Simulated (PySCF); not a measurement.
# Run report: As²⁺, atomic calculation

System: As²⁺, configuration 1s2 2s2 2p6 3s2 3p6 3d10 4s1 4p2, multiplicity 2.
Method: unrestricted HF, aug-cc-pVQZ-DK, spin-free X2C-1e, Gaussian nucleus (PySCF).

## Summary

| quantity | value |
| --- | --- |
| outcome | converged |
| total energy | −2257.5718 hartree |
| ⟨S²⟩ | 1.750 |
| ⟨L²⟩ | 2.01 |
| SCF iterations | 6 |
| hardware | 1 CPU thread, shared host |
| CPU time | 1.6 s (integrals apart) |

## Remarks

The driver held the occupations shell by shell, and empty s levels lie below the filled 4p. This is not the ground configuration of the species. ⟨S²⟩ is 1.75 where a pure state of this multiplicity has 0.75, so the determinant is spin-contaminated.

## Input file
```python
from pyscf import gto, scf, dft, mp, cc
import basis_set_exchange as bse
mol = gto.M(atom="As 0 0 0", charge=2, spin=1, symmetry="D2h",
            basis=gto.basis.parse(bse.get_basis("aug-cc-pVQZ-DK", elements=["As"], fmt="nwchem")),
            nucmod="G")
mf = scf.UHF(mol).sfx2c1e()
mf.irrep_nelec = {'Ag': (5, 6), 'B1g': (1, 1), 'B2g': (1, 1), 'B3g': (1, 1), 'B1u': (3, 2), 'B2u': (3, 2), 'B3u': (2, 2)}
mf.kernel()
```

The script is an equivalent of what the driver set up; the driver started from orbitals of its own, so the log can be shorter than this script's would be, and it computed the properties (radii, ⟨L²⟩, response) afterwards. It held the occupations shell by shell, which the script's counts by irreducible representation don't always enforce.

## The program's output (extracts)
```
damping factor = 0
level_shift factor = 0
DIIS = <class 'pyscf.scf.diis.CDIIS'>
diis_start_cycle = 1
diis_space = 10
diis_damp = 0
SCF conv_tol = 1e-09
SCF conv_tol_grad = None
number electrons alpha = 16  beta = 15
cycle= 1 E= -2257.57166687986  delta_E= -0.00155  |g|= 0.0123  |ddm|= 0.072
cycle= 2 E= -2257.57179298328  delta_E= -0.000126  |g|= 0.004  |ddm|= 0.0197
cycle= 3 E= -2257.57180831789  delta_E= -1.53e-05  |g|= 0.000356  |ddm|= 0.011
cycle= 4 E= -2257.5718083997  delta_E= -8.18e-08  |g|= 0.000106  |ddm|= 0.00162
cycle= 5 E= -2257.57180840256  delta_E= -2.86e-09  |g|= 2.56e-05  |ddm|= 0.00045
cycle= 6 E= -2257.57180840287  delta_E= -3.06e-10  |g|= 2.31e-06  |ddm|= 0.000183
converged SCF energy = -2257.57180840287  <S^2> = 1.7501398  2S+1 = 2.828526
```

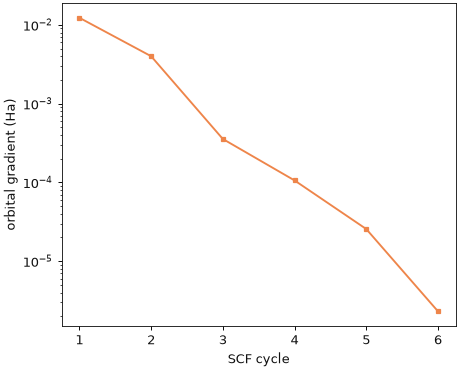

Convergence: orbital gradient against the SCF cycle. The residual falls at every step. It goes from 0.012 to 2.3×10⁻⁶ in 6 steps.

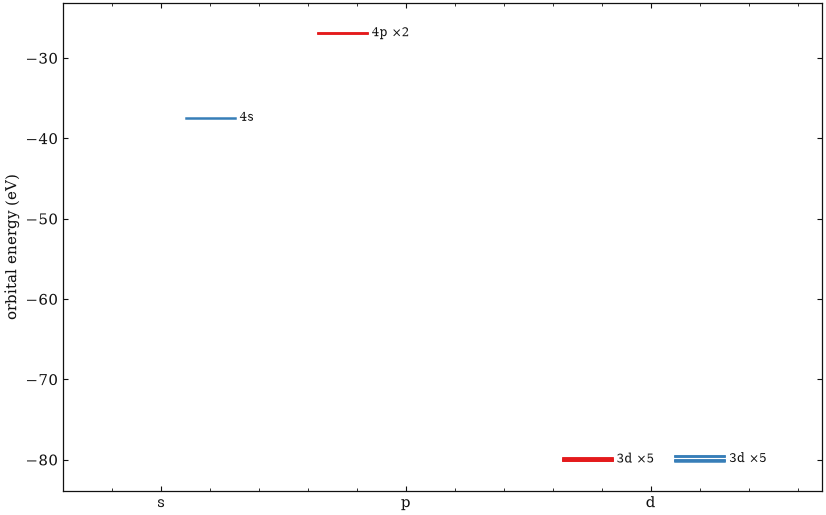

Orbital energies of the mean field, from the top down to −80.1 eV, by angular momentum, α spin at the left of each column and β at the right; ×n counts the orbitals under one label. Empty levels that the record names by l alone aren't drawn. The highest filled orbital is 4p α at −26.9 eV, the lowest empty one s α at −29.6 eV.

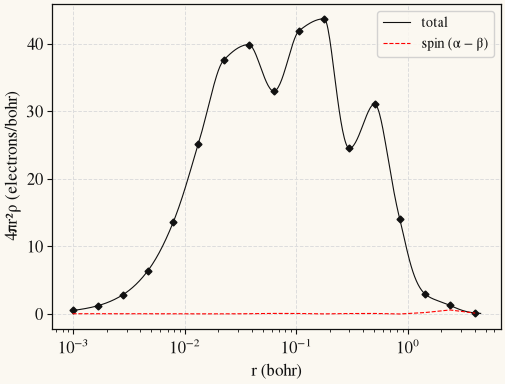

Spherically averaged radial density 4πr²ρ of the mean field and its spin part; markers are the stored points, which are sparse, and the line is a monotone interpolation between them. The largest stored value is 43.7 electrons/bohr at r = 0.18 bohr. Root-mean-square radii of the shells: 2s 0.219, 3s 0.639, 3p 0.666, 3d 0.744, 4s 1.94, 4p 2.34 bohr.
